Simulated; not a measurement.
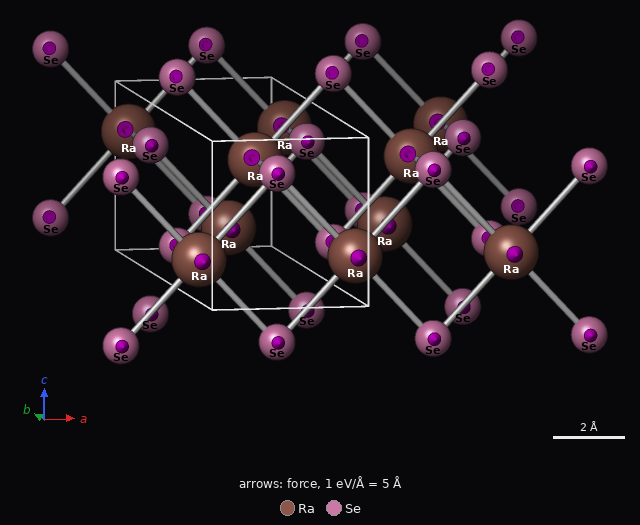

Starting geometry of crystalline RaSe (built on the CrB type) (coarse preliminary run) with the computed forces as purple arrows. The picture is a ball-and-stick view of the conventional cell (2 times the calculation's cell), repeated 2 × 1 × 1 with one cell outlined, seen slightly off an axis. Lengths and directions refer to the drawn axes.

Case: volume 39.869 Å^3/atom.

Level of theory: DFT PBEsol, scalar-relativistic, plane waves, PAW. (plane-wave cutoff 600 eV; k-point mesh 4 × 4 × 4; occupations gaussian; smearing width 0.05 eV; no spin polarisation; cell relaxed at fixed volume; force threshold 0.04 eV/Å; at most 40 steps)

Question: What follows when this structure is relaxed?

Answer: It isn't relaxed: the largest force vector, on Ra atoms, is 0.19 eV/Å. The atoms end up moving mostly along the starting forces (cosine between the two patterns 0.92). The largest moves relative to the cell, 0.12 Å, are those of Se atoms. By element the largest moves are Se 0.12 Å, Ra 0.11 Å. The drawn cell changes at constant volume: a 4.543 → 4.556 Å (+0.3 %), b 14.459 → 13.806 Å (−4.5 %), c 4.856 → 5.071 Å (+4.4 %). Among the contacts that change: Ra–Se 3.325 → 3.408 Å, Ra–Se 3.259 → 3.339 Å. Bond angles that change, for instance: Ra–Se–Ra 93.8° → 96.1°, Se–Ra–Se 93.8° → 96.1°, Ra–Se–Ra 86.2° → 83.9°. The space group stays Cmcm (No. 63). After 3 accepted moves (4 points after the start) the energy has fallen by 13.8 meV per atom. Largest force component: 0.19 eV/Å at the start, 0.01 eV/Å at the end. The pressure goes from −0.10 to −2.15 GPa. The SCF was repeated once at an unchanged geometry on a basis and grid sized afresh for the cell, which shifted the energy by less than 0.05 meV per atom at most.

Cost: a run of the PBEsol fixed-volume relaxation behind this (4 atoms in its input) took 15 s of wall time on 4 threads of Intel Xeon 6975P-C (Granite Rapids), with a peak memory of 1.1 GiB. Launch command: `dft run input.yaml --threads 4 --pin off --max-ram 4096MiB --backend cpu --events-out ev --progress --plain --runs-dir out`. The host was shared, so the time is rough. The program was a development build.
